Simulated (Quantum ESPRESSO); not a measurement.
# TiO2 (invented, CdI2 type): deformation potentials from strained cells

Wanted: volume and shear deformation potentials of TiO2 (invented, CdI2 type), with elastic constants from the same runs. The cell was relaxed beforehand at this level; its volume lies 17.3 % over that of the starting entry.

Method: DFT PBE, scalar-relativistic, plane waves, GBRV ultrasoft pseudopotentials, in Quantum ESPRESSO 7.5.

## (1) Set-up

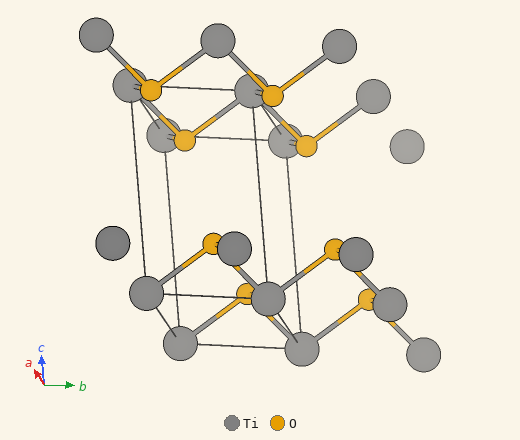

The cell as given, from a free direction (titanium grey, oxygen orange). 2×2×1 cells are drawn. Bonds to atoms that aren't drawn are left out. Some periodic images of atoms are drawn too.

Coordinates:

```cif
data_structure
_symmetry_space_group_name_H-M 'P-3m1'
_symmetry_Int_Tables_number 164
_cell_length_a 2.9907
_cell_length_b 2.9907
_cell_length_c 5.4967
_cell_angle_alpha 90.000
_cell_angle_beta 90.000
_cell_angle_gamma 120.000
_cell_volume 42.58
loop_
_atom_site_label
_atom_site_type_symbol
_atom_site_symmetry_multiplicity
_atom_site_Wyckoff_symbol
_atom_site_fract_x
_atom_site_fract_y
_atom_site_fract_z
_atom_site_occupancy
Ti1 Ti 1 a 0.00000 0.00000 0.00000 1
O1 O 2 d 0.33333 0.66667 0.17573 1
```

## (2) Ground state

The self-consistent density of the unstrained cell, on which its band runs build.

File scf.in:

```
&CONTROL
  calculation = 'scf'
  prefix      = 'x'
  outdir      = './tmp'
  pseudo_dir  = './pseudo'
  tprnfor     = .true.
  tstress     = .true.
/
&SYSTEM
  ibrav       = 0
  nat         = 3
  ntyp        = 2
  ecutwfc     = 45.0
  ecutrho     = 270.0
  occupations = 'fixed'
  nbnd        = 14
/
&ELECTRONS
  conv_thr         = 1.0d-12
  mixing_beta      = 0.7
  electron_maxstep = 100
/
ATOMIC_SPECIES
 Ti     47.8670  Ti.upf
 O      15.9990  O.upf
CELL_PARAMETERS angstrom
     2.990746813    0.000000000    0.000000000
    -1.495373407    2.590062717    0.000000000
     0.000000000    0.000000000    5.496738145
ATOMIC_POSITIONS crystal
 Ti     0.000000000   0.000000000   0.000000000
 O      0.333333333   0.666666667   0.175730090
 O      0.666666667   0.333333333   0.824269910
K_POINTS automatic
 9 9 6 0 0 0
```

On the command line:

```
$ OMP_NUM_THREADS=1 mpirun -n 4 pw.x -nk 4 -in scf.in > scf.out
```

The log of the run:

```text
Program PWSCF v.7.5

     This program is part of the open-source Quantum ESPRESSO suite
     for quantum simulation of materials; please cite
         "P. Giannozzi et al., J. Phys.:Condens. Matter 21 395502 (2009);
         "P. Giannozzi et al., J. Phys.:Condens. Matter 29 465901 (2017);
         "P. Giannozzi et al., J. Chem. Phys. 152 154105 (2020);
     in publications or presentations arising from this work. More details at

     Message from routine setup:
[...]
Total force =     0.000168     Total SCF correction =     0.000001

     Computing stress (Cartesian axis) and pressure

     negative rho (up, down):  1.184E-03 0.000E+00
          total   stress  (Ry/bohr**3)                   (kbar)     P=       -0.66
[...]
-0.00000000  -0.00000471   0.00000000           -0.00       -0.69        0.00
   0.00000000   0.00000000  -0.00000408            0.00        0.00       -0.60

     Writing all to output data dir ./tmp/x.save/ :
     XML data file, charge density, pseudopotentials, collected wavefunctions

   JOB DONE.
[key lines of the parts left out:]
!    total energy              =    -184.20122633 Ry
convergence has been achieved in  29 iterations
```

Run time: 11 s. Hardware: 4 MPI ranks of Intel Xeon Platinum 8488C (Sapphire Rapids), shared host; peak memory 0.09 GiB; 43 s of CPU time.

This step gave:

| Item | Value |
| --- | --- |
| free energy | -2506.1854 eV |
| energy per atom | -835.3951 eV |
| volume per atom | 14.19 Å³ |
| pressure | -0.06600 GPa |
| gap on the ground-state mesh | 2.681 eV |

At this level the gap is 2.68 eV on the k-mesh of the self-consistent run, which can miss the band edges.

## (3) Effective masses

The curvature is taken from levels at small steps around each extremum, in 13 directions and at two step lengths.

File bands.in:

```
&CONTROL
  verbosity = 'high'
  calculation = 'bands'
  prefix      = 'x'
  outdir      = './tmp'
  pseudo_dir  = './pseudo'
/
&SYSTEM
  nbnd = 21
  ibrav       = 0
  nat         = 3
  ntyp        = 2
  ecutwfc     = 45.0
  ecutrho     = 270.0
  occupations = 'fixed'
/
&ELECTRONS
  diago_full_acc = .true.
  diago_thr_init = 1.0d-9
  conv_thr         = 1.0d-12
  mixing_beta      = 0.7
  electron_maxstep = 100
/
ATOMIC_SPECIES
 Ti     47.8670  Ti.upf
 O      15.9990  O.upf
CELL_PARAMETERS angstrom
     2.990746813    0.000000000    0.000000000
    -1.495373407    2.590062717    0.000000000
     0.000000000    0.000000000    5.496738145
ATOMIC_POSITIONS crystal
 Ti     0.000000000   0.000000000   0.000000000
 O      0.333333333   0.666666667   0.175730090
 O      0.666666667   0.333333333   0.824269910
K_POINTS crystal
 265
   0.000000000  0.000000000 -0.500000000 1
   0.019039686 -0.009519843 -0.500000000 1
   0.000000000  0.016488851 -0.500000000 1
   0.000000000  0.000000000 -0.465006678 1
   0.013463091  0.004927833 -0.500000000 1
   0.013463091 -0.018390924 -0.500000000 1
   0.013463091 -0.006731545 -0.475255985 1
   0.013463091 -0.006731545 -0.524744015 1
      [... 257 more points cut here ...]
```

On the command line:

```
$ OMP_NUM_THREADS=1 mpirun -n 4 pw.x -nk 4 -in bands.in > bands.out
```

The log of the run:

```text
[banner, memory and clock lines left out]
Program PWSCF v.7.5

     Atomic positions and unit cell read from directory:
     ./tmp/x.save/

     Message from routine setup:
     using ibrav=0 with symmetry is DISCOURAGED, use correct ibrav instead

     G-vector sticks info

     bravais-lattice index     =            0
     lattice parameter (alat)  =       5.6517  a.u.
     unit-cell volume          =     287.3370 (a.u.)^3
     number of atoms/cell      =            3
     number of atomic types    =            2
     number of electrons       =        24.00
[...]
10.8812  12.7748  13.8443  16.8597  23.8526

          k = 0.0000 0.0190-0.2720 (  1426 PWs)   bands (ev):

[...]
10.8812  12.7748  13.8443  16.8597  23.8526

          k = 0.0000 0.0000-0.2530 (  1426 PWs)   bands (ev):

[...]
10.8830  12.7266  13.8721  16.8500  23.8386

     [... levels at further points cut ...]
          k = 0.0082-0.0082-0.0082 (  1482 PWs)   bands (ev):

   -52.3322 -28.6049 -28.3251 -28.3246 -13.3846 -11.5944   0.2441   0.3847
     0.3863   3.5813   3.8073   3.8104   6.7032   6.7040   8.3782  10.8702
    10.8727  11.3925  15.2000  17.4072  22.3367

     XML data file, pseudopotentials, collected wavefunctions
```

The job ended after 9.8 s (4 MPI ranks; peak memory 0.09 GiB; 38 s of CPU time).

Numbers from this step:

- gap: 2.639 eV
- least direct gap at the extrema: 2.888 eV

Principal masses from central differences at 0.008 and 0.03 1/Å; none where several bands meet, where no mass tensor could be fitted or where the gap at the point is too small for a parabola; 0.04 and 0.08 1/Å away from Γ, extrapolated to zero step, since the plane-wave count jumps with k. Band extrema:

```
      band     point      k1      k2   k3  valleys in the zone  degeneracy  E - E_VBM (eV)  direct gap there (eV)  m1 (m_e)  m2 (m_e)  m3 (m_e)  DOS mass of one valley (m_e)  conductivity mass (m_e)  non-parabolicity (1/eV)
conduction         A       0       0  0.5                    1           2           2.639                  2.892         -         -         -                             -                        -                        -
conduction         K  0.3333  0.3333    0                    2           1           2.828                  3.937      1.78      1.79      13.9                          3.54                     2.52                        -
conduction         L       0    -0.5  0.5                    3           1           2.876                  3.509      1.79      2.17      28.4                           4.8                     2.84                        -
   valence  Γ-K 0.41  0.1379  0.1379    0                    6           1               0                  3.259       1.1      3.22      4.79                          2.57                      2.1                        -
   valence         Γ       0       0    0                    1           2         -0.2476                  2.888         -         -         -                             -                        -                        -
```

The refined gap is 2.639 eV, 42 meV under the value on the ground-state mesh, which misses an extremum.

## (4) Ground state of the strained cell: uniform, +1 %

Uniform scaling of the cell gives the volume potentials and the stiffness against it.

The cell differs from the one that the last finished run ended in (a 2.991 → 3.021 Å, b 2.991 → 3.021 Å, c 5.497 → 5.552 Å).

File relax.in:

```
&CONTROL
  calculation   = 'relax'
  prefix        = 'x'
  outdir        = './tmp'
  pseudo_dir    = './pseudo'
  tprnfor       = .true.
  tstress       = .true.
  forc_conv_thr = 1.5d-04
  etot_conv_thr = 1.0d-06
  nstep         = 40
/
&SYSTEM
  ibrav       = 0
  nat         = 3
  ntyp        = 2
  ecutwfc     = 45.0
  ecutrho     = 270.0
  occupations = 'fixed'
  nbnd        = 14
/
&ELECTRONS
  conv_thr         = 1.0d-10
  mixing_beta      = 0.7
  electron_maxstep = 100
/
&IONS
/
ATOMIC_SPECIES
 Ti     47.8670  Ti.upf
 O      15.9990  O.upf
CELL_PARAMETERS angstrom
     3.020654282    0.000000000    0.000000000
    -1.510327141    2.615963344    0.000000000
     0.000000000    0.000000000    5.551705526
ATOMIC_POSITIONS crystal
 Ti     0.000000000   0.000000000   0.000000000
 O      0.333333333   0.666666667   0.175730090
 O      0.666666667   0.333333333   0.824269910
K_POINTS automatic
 6 6 4 0 0 0
```

On the command line:

```
$ OMP_NUM_THREADS=1 mpirun -n 4 pw.x -nk 4 -in relax.in > relax.out
```

The log of the run:

```text
[banner, memory and clock lines left out]
Program PWSCF v.7.5

     Message from routine setup:
     using ibrav=0 with symmetry is DISCOURAGED, use correct ibrav instead

     G-vector sticks info

     bravais-lattice index     =            0
     lattice parameter (alat)  =       5.7082  a.u.
     unit-cell volume          =     296.0436 (a.u.)^3
     number of atoms/cell      =            3
     number of atomic types    =            2
     number of electrons       =        24.00
[...]
bfgs converged in   5 scf cycles and   4 bfgs steps
     (criteria: energy <  1.0E-06 Ry, force <  1.5E-04 Ry/Bohr)

     End of BFGS Geometry Optimization

     Final energy             =    -184.2004814480 Ry

     File ./tmp/x.bfgs deleted, as requested
Begin final coordinates

ATOMIC_POSITIONS (crystal)
[...]
O                0.3333333330        0.6666666670        0.1717289309
O                0.6666666670        0.3333333330        0.8282710691
End final coordinates

     XML data file, charge density, pseudopotentials, collected wavefunctions
[key lines of the parts left out:]
!    total energy              =    -184.20048145 Ry
convergence has been achieved in   4 iterations
```

It took 12 s on 4 MPI ranks; peak memory 0.17 GiB.

Step by step:

```
step  energy less that of the first step (eV)  largest force (eV/Å)
   1                                   0.0000                0.4151
   2                                  -0.0057                0.2568
   3                                  -0.0089                0.0804
   4                                  -0.0093                0.0008
   5                                  -0.0093                0.0005
```

The atoms that moved most (Å):

```
atom     dx     dy      dz  length
  O2  0.000  0.000  -0.022   0.022
  O3  0.000  0.000   0.022   0.022
```

Final coordinates:

```cif
data_structure
_symmetry_space_group_name_H-M 'P 1'
_symmetry_Int_Tables_number 1
_cell_length_a 3.0207
_cell_length_b 3.0207
_cell_length_c 5.5517
_cell_angle_alpha 90.000
_cell_angle_beta 90.000
_cell_angle_gamma 120.000
_cell_volume 43.87
loop_
_atom_site_label
_atom_site_type_symbol
_atom_site_fract_x
_atom_site_fract_y
_atom_site_fract_z
_atom_site_occupancy
Ti1 Ti 0.00000 0.00000 0.00000 1
O2 O 0.33333 0.66667 0.17173 1
O3 O 0.66667 0.33333 0.82827 1
```

A gap read on the k-mesh alone can miss the band edges.

The relaxation ends 3.1 meV an atom lower, with a largest force of 4.7e-4 eV/Å.

## (5) Strained cell: uniform, +1 %

The levels at the band extrema in this cell.

File bands.in:

```
&CONTROL
  verbosity = 'high'
  calculation   = 'bands'
  prefix        = 'x'
  outdir        = './tmp'
  pseudo_dir    = './pseudo'
/
&SYSTEM
  nbnd = 19
  ibrav       = 0
  nat         = 3
  ntyp        = 2
  ecutwfc     = 45.0
  ecutrho     = 270.0
  occupations = 'fixed'
/
&ELECTRONS
  diago_full_acc = .true.
  diago_thr_init = 1.0d-9
  conv_thr         = 1.0d-10
  mixing_beta      = 0.7
  electron_maxstep = 100
/
ATOMIC_SPECIES
 Ti     47.8670  Ti.upf
 O      15.9990  O.upf
CELL_PARAMETERS angstrom
     3.020654282    0.000000000    0.000000000
    -1.510327141    2.615963344    0.000000000
     0.000000000    0.000000000    5.551705526
ATOMIC_POSITIONS crystal
 Ti     0.000000000   0.000000000   0.000000000
 O      0.333333333   0.666666667   0.171728931
 O      0.666666667   0.333333333   0.828271069
K_POINTS crystal
 8
   0.000000000  0.000000000  0.500000000 1
   0.333333333  0.333333333  0.000000000 1
   0.500000000  0.500000000  0.500000000 1
   0.000000000  0.500000000  0.500000000 1
   0.500000000  0.000000000  0.500000000 1
  -0.275884291  0.137945322 -0.000033536 1
  -0.137938969 -0.137945322 -0.000033536 1
  -0.137938969  0.275884291  0.000033536 1
```

On the command line:

```
$ OMP_NUM_THREADS=1 mpirun -n 4 pw.x -nk 4 -in bands.in > bands.out
```

The log of the run:

```text
[banner, memory and clock lines left out]
Program PWSCF v.7.5

     Atomic positions and unit cell read from directory:
     ./tmp/x.save/

     Message from routine setup:
     using ibrav=0 with symmetry is DISCOURAGED, use correct ibrav instead

     G-vector sticks info

     bravais-lattice index     =            0
     lattice parameter (alat)  =       5.7082  a.u.
     unit-cell volume          =     296.0436 (a.u.)^3
     number of atoms/cell      =            3
     number of atomic types    =            2
     number of electrons       =        24.00
[...]
9.7864  17.2842  17.5248

          k = 0.5000 0.8660 0.2720 (  1532 PWs)   bands (ev):

[...]
10.3336  15.2087  16.6483

          k = 0.0000 0.5774 0.2720 (  1532 PWs)   bands (ev):

[...]
10.3336  15.2087  16.6483

     [... levels at further points cut ...]
          k =-0.1379 0.2389 0.0000 (  1490 PWs)   bands (ev):

   -52.6697 -28.9370 -28.9150 -28.7595 -13.0327 -12.1557   0.0729   0.4980
     0.6708   1.9179   2.4752   3.7756   6.9504   7.0207   7.7213   9.7498
    10.0261  12.6475  16.5155

     XML data file, pseudopotentials, collected wavefunctions
```

Run time: 2 s. Hardware: 4 MPI ranks; peak memory 0.17 GiB.

From the highest filled level of the list; bands 1 to 12 are filled. Levels at the listed points:

```
     k1       k2   k3  band 10 (eV)  band 11 (eV)  band 12 (eV)  band 13 (eV)  band 14 (eV)  band 15 (eV)
      0        0  0.5        -0.897       -0.2786       -0.2786         2.566         2.566         4.265
 0.3333   0.3333    0        -1.468        -1.468        -1.095         2.709         3.813         3.813
    0.5      0.5  0.5        -1.645        -1.329       -0.6074         2.848         3.538         3.587
      0      0.5  0.5        -1.645        -1.329       -0.6074         2.848         3.538         3.587
    0.5        0  0.5        -1.645        -1.329       -0.6074         2.848         3.538         3.587
-0.2759   0.1379    0        -1.858          -1.3             0         3.175         3.245         3.946
-0.1379  -0.1379    0        -1.858          -1.3             0         3.175         3.245         3.946
-0.1379   0.2759    0        -1.858          -1.3             0         3.175         3.245         3.946
```

## (6) Ground state of the strained cell: uniform, -1 %

The opposite sign, so that central differences cancel the even orders.

The cell differs from the one that the last finished run ended in (a 3.021 → 2.961 Å, b 3.021 → 2.961 Å, c 5.552 → 5.442 Å).

Changes to relax.in since step 4:

```diff
@@ -31,5 +31,5 @@
 CELL_PARAMETERS angstrom
-     3.020654282    0.000000000    0.000000000
-    -1.510327141    2.615963344    0.000000000
-     0.000000000    0.000000000    5.551705526
+     2.960839345    0.000000000    0.000000000
+    -1.480419673    2.564162089    0.000000000
+     0.000000000    0.000000000    5.441770764
 ATOMIC_POSITIONS crystal
```

On the command line:

```
$ OMP_NUM_THREADS=1 mpirun -n 4 pw.x -nk 4 -in relax.in > relax.out
```

The log of the run:

```text
[banner, memory and clock lines left out]
Program PWSCF v.7.5

     Message from routine setup:
     using ibrav=0 with symmetry is DISCOURAGED, use correct ibrav instead

     G-vector sticks info

     bravais-lattice index     =            0
     lattice parameter (alat)  =       5.5952  a.u.
     unit-cell volume          =     278.8028 (a.u.)^3
     number of atoms/cell      =            3
     number of atomic types    =            2
     number of electrons       =        24.00
[...]
bfgs converged in   5 scf cycles and   4 bfgs steps
     (criteria: energy <  1.0E-06 Ry, force <  1.5E-04 Ry/Bohr)

     End of BFGS Geometry Optimization

     Final energy             =    -184.2003894322 Ry

     File ./tmp/x.bfgs deleted, as requested
Begin final coordinates

ATOMIC_POSITIONS (crystal)
[...]
O                0.3333333330        0.6666666670        0.1797390677
O                0.6666666670        0.3333333330        0.8202609323
End final coordinates

     XML data file, charge density, pseudopotentials, collected wavefunctions
[key lines of the parts left out:]
!    total energy              =    -184.20038943 Ry
convergence has been achieved in   4 iterations
```

It took 12 s on 4 MPI ranks; peak memory 0.17 GiB.

Relaxation path:

```
step  energy less that of the first step (eV)  largest force (eV/Å)
   1                                   0.0000                0.4496
   2                                  -0.0065                0.2573
   3                                  -0.0096                0.0486
   4                                  -0.0098                0.0004
   5                                  -0.0098                0.0003
```

The atoms that moved most (Å):

```
atom     dx     dy      dz  length
  O3  0.000  0.000  -0.022   0.022
  O2  0.000  0.000   0.022   0.022
```

The relaxed structure:

```
CELL_PARAMETERS angstrom
2.96084 0.00000 0.00000
-1.48042 2.56416 0.00000
0.00000 0.00000 5.44177
ATOMIC_POSITIONS crystal
Ti 0.00000 0.00000 0.00000
O 0.33333 0.66667 0.17974
O 0.66667 0.33333 0.82026
```

The relaxation ends 3.3 meV an atom lower, with a largest force of 2.5e-4 eV/Å.

## (7) Strained cell: uniform, -1 %

Changes to bands.in since step 5:

```diff
@@ -27,9 +27,9 @@
 CELL_PARAMETERS angstrom
-     3.020654282    0.000000000    0.000000000
-    -1.510327141    2.615963344    0.000000000
-     0.000000000    0.000000000    5.551705526
+     2.960839345    0.000000000    0.000000000
+    -1.480419673    2.564162089    0.000000000
+     0.000000000    0.000000000    5.441770764
 ATOMIC_POSITIONS crystal
  Ti     0.000000000   0.000000000   0.000000000
- O      0.333333333   0.666666667   0.171728931
- O      0.666666667   0.333333333   0.828271069
+ O      0.333333333   0.666666667   0.179739068
+ O      0.666666667   0.333333333   0.820260932
 K_POINTS crystal
```

On the command line:

```
$ OMP_NUM_THREADS=1 mpirun -n 4 pw.x -nk 4 -in bands.in > bands.out
```

The log of the run:

```text
[banner, memory and clock lines left out]
Program PWSCF v.7.5

     Atomic positions and unit cell read from directory:
     ./tmp/x.save/

     Message from routine setup:
     using ibrav=0 with symmetry is DISCOURAGED, use correct ibrav instead

     G-vector sticks info

     bravais-lattice index     =            0
     lattice parameter (alat)  =       5.5952  a.u.
     unit-cell volume          =     278.8028 (a.u.)^3
     number of atoms/cell      =            3
     number of atomic types    =            2
     number of electrons       =        24.00
[...]
10.7207  18.3407  18.6197

          k = 0.5000 0.8660 0.2720 (  1420 PWs)   bands (ev):

[...]
11.1998  16.1299  17.7200

          k = 0.0000 0.5774 0.2720 (  1420 PWs)   bands (ev):

[...]
11.1998  16.1299  17.7200

     [... levels at further points cut ...]
          k =-0.1379 0.2389 0.0000 (  1420 PWs)   bands (ev):

   -51.9153 -28.2212 -28.1669 -28.0074 -12.4623 -11.6325   0.6343   1.1170
     1.1715   2.4595   3.0714   4.3604   7.7001   7.7313   8.5261  10.6091
    10.8280  13.6483  17.6723

     XML data file, pseudopotentials, collected wavefunctions
```

Run time: 1.9 s. Hardware: 4 MPI ranks; peak memory 0.17 GiB.

From the highest filled level of the list; bands 1 to 12 are filled. Levels at the listed points:

```
     k1       k2   k3  band 10 (eV)  band 11 (eV)  band 12 (eV)  band 13 (eV)  band 14 (eV)  band 15 (eV)
      0        0  0.5       -0.9773       -0.2234       -0.2234         2.711         2.711         4.442
 0.3333   0.3333    0        -1.566        -1.566         -1.12          2.95         4.016         4.016
    0.5      0.5  0.5        -1.799          -1.2       -0.6544         2.891         3.808           3.9
      0      0.5  0.5        -1.799          -1.2       -0.6544         2.891         3.808           3.9
    0.5        0  0.5        -1.799          -1.2       -0.6544         2.891         3.808           3.9
-0.2759   0.1379    0        -1.901        -1.289             0          3.34         3.371         4.166
-0.1379  -0.1379    0        -1.901        -1.289             0          3.34         3.371         4.166
-0.1379   0.2759    0        -1.901        -1.289             0          3.34         3.371         4.166
```

(Part 1 of 3 ends here.)

[Launcher and loader lines and one remark on files are left out of these logs.]

[Logs are printed without paths, hosts, clocks, repeated set-up lines and the standing remarks that a program may print on its own settings, such as how far it seeks lower states.]

[Hosts, paths, dates, database ids (printed as entryN), source tags and the programs' standing remarks are cut or masked in the printed files.]
